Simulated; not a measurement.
# I(V) of Li(100) + 1 ML Cl (hollow) / vacuum / Li(100)

Aim: the current through Li(100) + 1 ML Cl (hollow) / vacuum / Li(100) against voltage, with the density solved under bias.

Main program and level: unnamed code; plane-wave DFT, PBE, PAW files; relaxation of a short slab with its outermost layers held, in the first sound run; inputs show where later runs differ.

## 1. The starting structure

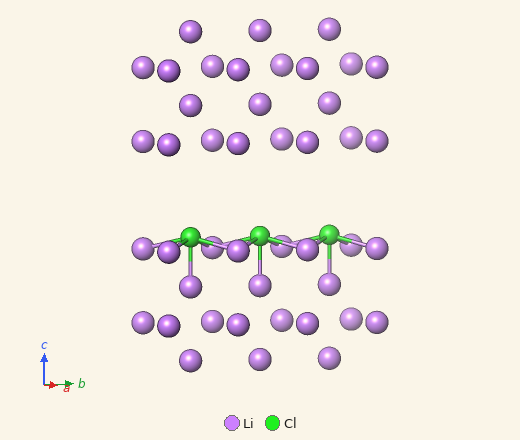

The starting structure, seen from the side, with the c axis up (lithium purple, chlorine green). 1×3×1 cells are drawn. Some periodic images of atoms are drawn too.

The cell holds 9 atoms: 8 Li and 1 Cl. Its edges and angles: a = 3.510 Å, b = 3.510 Å, c = 30.630 Å, α = 90.0°, β = 90.0°, γ = 90.0°. It derives from Li. Vacuum lies along c.

## 2. Relaxing the junction's middle

The distances at the junction aren't known in advance. A short slab of four layers a side finds them cheaply; its lowest layers are held, and so are the top ones, which fixes the distance between the electrodes.

input.yaml reads:

```yaml
crystal:
  lattice:
    - [3.51, 0.0, 0.0]
    - [0.0, 3.51, 0.0]
    - [0.0, 0.0, 30.63]
  atoms:
    - { symbol: Li, position: [0.5, 0.5, 0.1958863859] }
    - { symbol: Li, position: [0.0, 0.0, 0.2531831538] }
    - { symbol: Li, position: [0.5, 0.5, 0.3104799216] }
    - { symbol: Li, position: [0.0, 0.0, 0.3677766895] }
    - { symbol: Cl, position: [0.5, 0.5, 0.3873653281] }
    - { symbol: Li, position: [0.0, 0.0, 0.5342801175] }
    - { symbol: Li, position: [0.5, 0.5, 0.5915768854] }
    - { symbol: Li, position: [0.0, 0.0, 0.6488736533] }
    - { symbol: Li, position: [0.5, 0.5, 0.7061704212] }
kpoints:
  mp_grid: { grid: [7, 7, 1] }
hamiltonian:
  xc: pbe
scf:
  occupations: { method: fermi_dirac, width: 0.1 }
relax:
  f_tol: 0.03
  max_steps: 80
  constraints: [{ sites: [0, 1, 8, 7] }]
output:
  write_potential: true
  write_density: true
  volumetric_format: npy
```

Started as:

```bash
$ dft run input.yaml --threads 8 --pin off --max-ram 14336MiB --backend cpu --events-out ev --progress --plain --runs-dir out
```

Numbers of over 12 decimals in the logs are rounded to 6 here.

The log of the run:

```text
Engine: dft, aarch64-unknown-linux-gnu
Pseudopotentials: kind: paw
Pseudopotential: Li, paw, valence charge 3, recommended cutoff 420 eV (normal), Li.paw
Pseudopotential: Cl, paw, valence charge 7, recommended cutoff 420 eV (normal), Cl.paw
Functional definition: PBE
  parameter kappa = 0.804
  parameter beta = 0.066725
  exchange = pbe_x(kappa = kappa, mu = beta*pi^2/3)
  correlation = pbe_c(beta = beta)
Crystal: 9 atoms, lattice volume = 377.365 Å³
Basis set: ecut = 420 eV, 7371 PW (Γ), exchange–correlation on 48×48×432 points (8 copies of the dense FFT grid, shifted against one another)
Bands: 25, of which v1, the nominal top of the filled ones, is band 16 counted from 1 (15 counted from 0)
Symmetry: 8 space group operations
Space group: P4mm (ITA 99), of the structure as read, at distance tolerance 7.2e-5 Å
k-points: 10 of 49
Non-local potential: Li, projectors of the file, l = 0: 3, l = 1: 2, l = 2: 1
Non-local potential: Cl, projectors of the file, l = 0: 2, l = 1: 2, l = 2: 2
PAW form: soft (Blöchl's): semilocal exchange-correlation on the pseudo side does not see the compensation charge
PAW one-centre angular grid: Li, 110 points (default); XC on 64 Gauss nodes
PAW one-centre angular grid: Cl, 110 points (default); XC on 64 Gauss nodes
Initial density: superposition of atomic densities (neutral atoms: chi_scale 0, normalization atom), corrected by the library's trained network
Initial wavefunctions: pseudopotential atomic-orbital guess
Functional: x = pbe(κ = 0.804, μ = 0.219515), c = pbe(β = 0.066725)
SCF iter   1: F=—  HF=-2719.620177 eV  |F-HF|=—  |Δ(HF+E_count)|=         —  Δρ=6.83e-3  dr2=2.61e1  ethr=1.77e-3  ⟨swp⟩=8.8  Hψ=1539  notcnv=0
preconditioner: auto → LDOS  [metal: Δε(μ)=0.199 eV  Ē_g=5.360 eV  σ=0.100 eV  W_gap=0.43  n_scr=20 (ndim 8)  ℏωp=6.9 eV  f_vac=0.369  D(μ)=3.56/eV (n_scr^D=12)  β→1.0]
SCF iter   2: F=—  HF=-2719.263343 eV  |F-HF|=—  |Δ(HF+E_count)|=   3.57e-1  Δρ=1.94e-3  dr2=1.34e0  ethr=1.77e-3  ⟨swp⟩=2.3  Hψ=392  notcnv=0  defer=2
SCF iter   3: F=—  HF=-2719.242128 eV  |F-HF|=—  |Δ(HF+E_count)|=   2.12e-2  Δρ=6.38e-4  dr2=2.55e-2  ethr=1.77e-3  ⟨swp⟩=1.8  Hψ=276  notcnv=0  defer=3
SCF iter   4: F=—  HF=-2719.241252 eV  |F-HF|=—  |Δ(HF+E_count)|=   8.76e-4  Δρ=2.07e-4  dr2=1.35e-3  ethr=8.24e-5  ⟨swp⟩=1.7  Hψ=326  notcnv=0  defer=2
SCF iter   5: F=—  HF=-2719.241232 eV  |F-HF|=—  |Δ(HF+E_count)|=   1.94e-5  Δρ=9.62e-5  dr2=1.94e-4  ethr=4.36e-6  ⟨swp⟩=2.0  Hψ=279  notcnv=0  defer=2
SCF iter   6: F=-2719.241220 eV  HF=-2719.241228 eV  |F-HF|=8.16e-6  |Δ(HF+E_count)|=   4.75e-6  Δρ=2.29e-5  dr2=1.39e-5  ethr=7.26e-8  ⟨swp⟩=9.0  Hψ=1548  notcnv=0
SCF 1 converged in 6 iterations: F = -2719.241220 eV  dr2 = 1.39e-5
  greatest PAW one-centre occupation: 1.000 electrons in one spin orbital (limit 2), on the Li atom at site 5 (counted from 0), in its partial waves of l = 0
relax step   1: F+E_penalty+E_count = -2719.24121950 eV  Δ(F+E_penalty+E_count) = +0.000e0 eV  max|allowed force component| = 3.129e-1 eV/Å  Δτ_max = 0.0000 Å  (6 SCF iters, dr2 threshold 2.25e-5 eV, accepted)
Initial density: handed on by an earlier stage of this run
Initial wavefunctions: those handed on with the density
iter 1 solved again at ethr=1.66e-3 eV; its pass at ethr=3.10e-3 eV (dr2=5.14e-1 eV) is discarded
SCF iter   1: F=—  HF=-2719.300073 eV  |F-HF|=—  |Δ(HF+E_count)|=         —  Δρ=1.76e-3  dr2=5.01e-1  ethr=1.66e-3  ⟨swp⟩=1.0  Hψ=1045  notcnv=0  defer=2
preconditioner: auto → LDOS  [metal: Δε(μ)=0.087 eV  Ē_g=5.427 eV  σ=0.100 eV  W_gap=0.21  n_scr=20 (ndim 8)  ℏωp=6.9 eV  f_vac=0.354  D(μ)=4.10/eV (n_scr^D=12)  β→1.0]
SCF iter   2: F=—  HF=-2719.283377 eV  |F-HF|=—  |Δ(HF+E_count)|=   1.67e-2  Δρ=8.31e-4  dr2=1.17e-2  ethr=1.62e-3  ⟨swp⟩=2.0  Hψ=268  notcnv=0  defer=2
SCF iter   3: F=—  HF=-2719.283241 eV  |F-HF|=—  |Δ(HF+E_count)|=   1.36e-4  Δρ=4.60e-4  dr2=2.81e-3  ethr=3.77e-5  ⟨swp⟩=2.0  Hψ=410  notcnv=0  defer=2
SCF iter   4: F=—  HF=-2719.282720 eV  |F-HF|=—  |Δ(HF+E_count)|=   5.21e-4  Δρ=9.92e-5  dr2=1.44e-4  ethr=9.07e-6  ⟨swp⟩=2.0  Hψ=278  notcnv=0  defer=2
SCF iter   5: F=—  HF=-2719.282731 eV  |F-HF|=—  |Δ(HF+E_count)|=   1.07e-5  Δρ=4.49e-5  dr2=2.49e-5  ethr=4.64e-7  ⟨swp⟩=2.0  Hψ=272  notcnv=0  defer=2
SCF iter   6: F=-2719.282733 eV  HF=-2719.282734 eV  |F-HF|=4.18e-7  |Δ(HF+E_count)|=   3.12e-6  Δρ=1.11e-5  dr2=1.19e-6  ethr=1.97e-8  ⟨swp⟩=9.5  Hψ=1681  notcnv=0
SCF 2 converged in 6 iterations: F = -2719.282733 eV  dr2 = 1.19e-6
  greatest PAW one-centre occupation: 1.000 electrons in one spin orbital (limit 2), on the Li atom at site 0 (counted from 0), in its partial waves of l = 0
relax step   2: F+E_penalty+E_count = -2719.28273325 eV  Δ(F+E_penalty+E_count) = -4.151e-2 eV  max|allowed force component| = 5.701e-2 eV/Å  Δτ_max = 0.1904 Å  (6 SCF iters, dr2 threshold 6.12e-6 eV, accepted)
iter 1 solved again at ethr=1.23e-3 eV; its pass at ethr=3.10e-3 eV (dr2=3.81e-1 eV) is discarded
SCF iter   1: F=—  HF=-2719.297430 eV  |F-HF|=—  |Δ(HF+E_count)|=         —  Δρ=1.41e-3  dr2=3.69e-1  ethr=1.23e-3  ⟨swp⟩=1.0  Hψ=1033  notcnv=0  defer=2
preconditioner: auto → LDOS  [metal: Δε(μ)=0.084 eV  Ē_g=5.542 eV  σ=0.100 eV  W_gap=0.20  n_scr=20 (ndim 8)  ℏωp=6.9 eV  f_vac=0.352  D(μ)=3.99/eV (n_scr^D=12)  β→1.0]
SCF iter   2: F=—  HF=-2719.291161 eV  |F-HF|=—  |Δ(HF+E_count)|=   6.27e-3  Δρ=8.23e-4  dr2=1.57e-2  ethr=1.19e-3  ⟨swp⟩=1.6  Hψ=254  notcnv=0  defer=2
SCF iter   3: F=—  HF=-2719.289773 eV  |F-HF|=—  |Δ(HF+E_count)|=   1.39e-3  Δρ=3.66e-4  dr2=1.65e-3  ethr=5.05e-5  ⟨swp⟩=2.0  Hψ=336  notcnv=0  defer=2
SCF iter   4: F=—  HF=-2719.289528 eV  |F-HF|=—  |Δ(HF+E_count)|=   2.45e-4  Δρ=5.01e-5  dr2=3.25e-5  ethr=5.31e-6  ⟨swp⟩=2.0  Hψ=280  notcnv=0  defer=2
SCF iter   5: F=—  HF=-2719.289555 eV  |F-HF|=—  |Δ(HF+E_count)|=   2.65e-5  Δρ=2.23e-5  dr2=4.49e-6  ethr=1.05e-7  ⟨swp⟩=2.3  Hψ=335  notcnv=0  defer=2
SCF iter   6: F=—  HF=-2719.289555 eV  |F-HF|=—  |Δ(HF+E_count)|=   3.29e-7  Δρ=6.69e-6  dr2=3.65e-7  ethr=1.45e-8  ⟨swp⟩=2.0  Hψ=316  notcnv=0  defer=2
SCF iter   7: F=-2719.289555 eV  HF=-2719.289555 eV  |F-HF|=2.63e-9  |Δ(HF+E_count)|=   1.21e-8  Δρ=1.72e-6  dr2=2.36e-8  ethr=3.23e-10  ⟨swp⟩=8.7  Hψ=1253  notcnv=0
SCF 3 converged in 7 iterations: F = -2719.289555 eV  dr2 = 2.36e-8
  greatest PAW one-centre occupation: 1.000 electrons in one spin orbital (limit 2), on the Li atom at site 8 (counted from 0), in its partial waves of l = 0
relax step   3: F+E_penalty+E_count = -2719.28955500 eV  Δ(F+E_penalty+E_count) = -6.822e-3 eV  max|allowed force component| = 3.716e-2 eV/Å  Δτ_max = 0.1277 Å  (7 SCF iters, accepted)
[...]
relax step   4: F+E_penalty+E_count = -2719.29128360 eV  Δ(F+E_penalty+E_count) = -1.729e-3 eV  max|allowed force component| = 1.231e-2 eV/Å  Δτ_max = 0.0559 Å  (7 SCF iters, accepted)
SCF iter   1: F=—  HF=-2719.292079 eV  |F-HF|=—  |Δ(HF+E_count)|=         —  Δρ=4.40e-4  dr2=3.45e-2  ethr=1.31e-3  ⟨swp⟩=2.4  Hψ=495  notcnv=0  defer=2
preconditioner: auto → LDOS  [metal: Δε(μ)=0.140 eV  Ē_g=5.554 eV  σ=0.100 eV  W_gap=0.32  n_scr=20 (ndim 8)  ℏωp=6.9 eV  f_vac=0.354  D(μ)=4.13/eV (n_scr^D=12)  β→1.0]
SCF iter   2: F=—  HF=-2719.291644 eV  |F-HF|=—  |Δ(HF+E_count)|=   4.35e-4  Δρ=2.12e-4  dr2=1.30e-3  ethr=1.11e-4  ⟨swp⟩=1.2  Hψ=332  notcnv=0  defer=1
SCF iter   3: F=—  HF=-2719.291563 eV  |F-HF|=—  |Δ(HF+E_count)|=   8.10e-5  Δρ=1.15e-4  dr2=1.29e-4  ethr=4.19e-6  ⟨swp⟩=2.0  Hψ=279  notcnv=0  defer=1
SCF iter   4: F=—  HF=-2719.291541 eV  |F-HF|=—  |Δ(HF+E_count)|=   2.15e-5  Δρ=2.16e-5  dr2=5.79e-6  ethr=4.15e-7  ⟨swp⟩=2.0  Hψ=288  notcnv=0  defer=1
SCF iter   5: F=—  HF=-2719.291499 eV  |F-HF|=—  |Δ(HF+E_count)|=   4.27e-5  Δρ=1.01e-5  dr2=1.03e-6  ethr=1.87e-8  ⟨swp⟩=2.0  Hψ=368  notcnv=0  defer=1
SCF iter   6: F=—  HF=-2719.291499 eV  |F-HF|=—  |Δ(HF+E_count)|=   3.20e-8  Δρ=3.34e-6  dr2=1.09e-7  ethr=3.32e-9  ⟨swp⟩=2.0  Hψ=301  notcnv=0  defer=1
SCF iter   7: F=-2719.291499 eV  HF=-2719.291499 eV  |F-HF|=1.26e-9  |Δ(HF+E_count)|=   1.11e-9  Δρ=8.42e-7  dr2=6.74e-9  ethr=3.23e-10  ⟨swp⟩=8.0  Hψ=1210  notcnv=0
SCF 5 converged in 7 iterations: F = -2719.291499 eV  dr2 = 6.74e-9
relax step   5: F+E_penalty+E_count = -2719.29149872 eV  Δ(F+E_penalty+E_count) = -2.151e-4 eV  max|allowed force component| = 3.126e-3 eV/Å  Δτ_max = 0.0310 Å  (7 SCF iters, accepted)
NSCF: frozen V_eff on 10 k-points
the band table was solved once a step of the walk had ended and its energy, with any forces and stress, was formed, with the checks that follow a solve (1489 applications of the Hamiltonian). They found nothing against the state; the energy, forces and stress were not computed again (output.eigenvalues in the input reference)
WARN: The output density's exchange-correlation potential varies sharply where the density is thin. Do not read a vacuum level from v_tot or v_xc, or from such a field of the output density. On a cell that repeats whose density bears no net charge and no dipole along the vacuum's axis use v_es (v_loc + v_h of the components); under efield.dipole_correction with no amplitude use v_es + v_field, which holds any externa [...]
SCF converged after 7 iterations
Free energy (F): -2719.291499 eV
Harris-Foulkes:  -2719.291499 eV  (|F-HF|=1.26e-9)
Internal energy: -2719.153805 eV  (E = F + TS)
E sigma→0 (E₀):  -2719.222652 eV
Entropy (-TS):   -0.137694 eV (-15.299 meV/atom)
Fermi energy:    -0.558539 eV
--- Per-component energies (eV) ---
  E_band       = -845.802232
  E_kinetic    = 328.640844
  E_local      = -8765.454720  (includes V_loc(G=0)·N_el)
  E_nonlocal   = -237.802314
  E_hartree    = 4075.644470
  E_xc         = -186.677590
  E_vxc        = -224.369330  (∫ρ·V_xc dr)
  E_paw        = -827.332905  (= ΣΔE_a)
  E_vpaw       = -98.107073  (= ΣTr[D̂ρ^β])
  E_aug_tail   = 0.000196  (compensation charges beyond the density's cutoff)
  E_ewald      = 2893.828215
  E_smearing   = -0.137694  (= −TS)
  E_closure    = -0.000000  (closes the sum)
  Σ components = -2719.291499   (vs F -2719.291499, Δ=0.00e0)
--- Forces (eV/Å), atoms counted from 1 ---
  atom   1  Li     0.00000000     0.00000000    -0.04266577
  atom   2  Li     0.00000000     0.00000000     0.04594880
  atom   3  Li     0.00000000     0.00000000    -0.00312631
  atom   4  Li    -0.00000000     0.00000000    -0.00093827
  atom   5  Cl     0.00000000     0.00000000     0.00215723
  atom   6  Li    -0.00000000     0.00000000     0.00162429
  atom   7  Li    -0.00000000     0.00000000    -0.00250451
  atom   8  Li    -0.00000000     0.00000000    -0.00254910
  atom   9  Li     0.00000000     0.00000000     0.00205111
  max |Σ_I F_I| component: 2.52e-6 eV/Å
--- Band table (eV; the first three rows and the last of 10) ---
  k-point 0: bands = [... 12 lower, -3.7357, -3.4579, -2.6258, -1.7844, -1.1125, 0.0351, 0.3696, 1.6897, ... 5 higher]
  k-point 1: bands = [... 12 lower, -3.5478, -3.2697, -2.4337, -1.5954, -0.9178, 0.2605, 0.5297, 1.9029, ... 5 higher]
  k-point 2: bands = [... 12 lower, -2.9827, -2.7183, -1.8663, -1.1071, -0.3866, 0.5492, 0.6660, 1.5045, ... 5 higher]
  k-point 9: bands = [... 12 lower, -0.5132, -0.2548, 0.1492, 0.4418, 0.7712, 1.2702, 1.6050, 2.2447, ... 5 higher]
--- Relaxed structure (5 steps of the walk, 5 accepted, 0 SCFs on fresh bases) ---
  F+E_penalty+E_count = -2719.29149872 eV   max|allowed force component| = 3.126e-3 eV/Å
  atoms:
    - { symbol: Li, position: [0.5, 0.5, 0.1958863859] }
    - { symbol: Li, position: [0.0, 0.0, 0.2531831538] }
    - { symbol: Li, position: [0.5, 0.5, 0.311613] }
    - { symbol: Li, position: [0, 0.0, 0.380999] }
    - { symbol: Cl, position: [0.5, 0.5, 0.390602] }
    - { symbol: Li, position: [0, 0.0, 0.538518] }
    - { symbol: Li, position: [0.5, 0.5, 0.596114] }
    - { symbol: Li, position: [0.0, 0.0, 0.6488736533] }
    - { symbol: Li, position: [0.5, 0.5, 0.7061704212] }
```

Wall time 10 s (8 threads of Arm Neoverse N1, shared host); peak memory 0.77 GiB; 69 s of CPU time.

This run has no spin polarisation although its electron count is odd.

Step by step:

```
step  energy less that of the first step (eV)  largest force component (eV/Å)
   1                                   0.0000                          0.3129
   2                                  -0.0415                          0.0570
   3                                  -0.0483                          0.0372
   4                                  -0.0501                          0.0123
   5                                  -0.0503                          0.0031
```

Forces are held to the 8 operations that the run works with; a distortion that breaks them can't arise in this run.

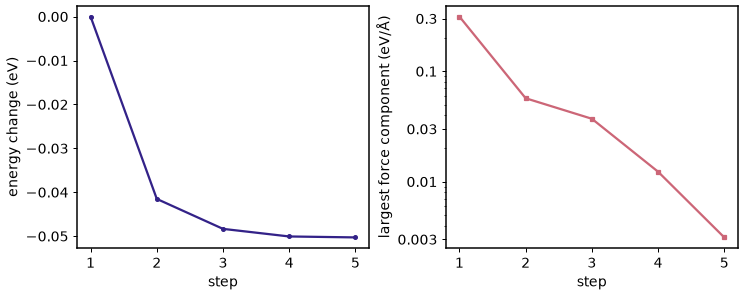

Energy and largest force along the relaxation.

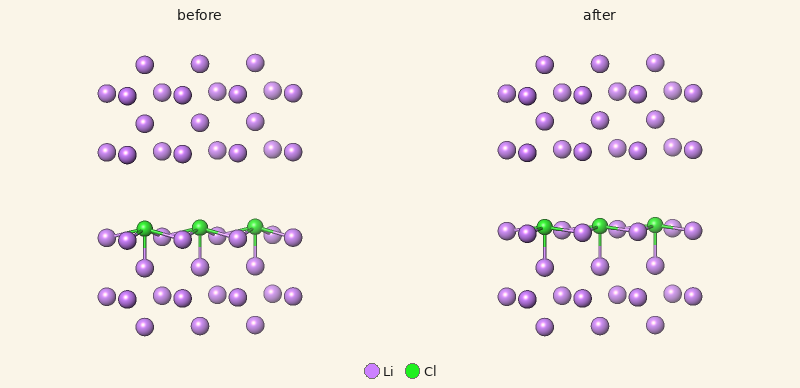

The structure before and after the relaxation, drawn at the same scale.

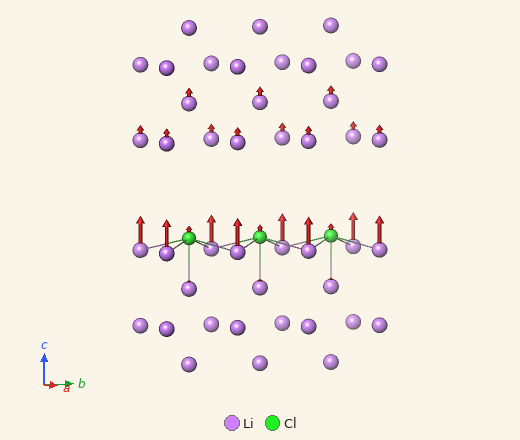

Displacements in the relaxation, exaggerated; the longest in the cell stands for 0.40 Å. 1×3×1 cells are drawn. Some periodic images of atoms are drawn too.

The atoms that moved most (Å):

```csv
atom,dx,dy,dz,length
Li4,0.000,0.000,0.405,0.405
Li7,0.000,0.000,0.139,0.139
Li6,0.000,0.000,0.130,0.130
Cl5,0.000,0.000,0.099,0.099
Li3,0.000,0.000,0.035,0.035
```

Numbers from this step:

```yaml
free_energy: -2719.2915 eV
energy_at_zero_smearing: -2719.2227 eV
fermi_energy: -0.5585 eV
```

The largest force component on a free atom ends at 0.0031 eV/Å, under the tolerance of 0.03, after 5 steps.

(Part 1 of 2 ends here.)

[Logs are printed without paths, hosts, clocks, repeated set-up lines and the standing remarks that a program may print on its own settings, such as how far it seeks lower states.]

[Hosts, paths, dates, database ids (printed as entryN), source tags and the programs' standing remarks are cut or masked in the printed files.]
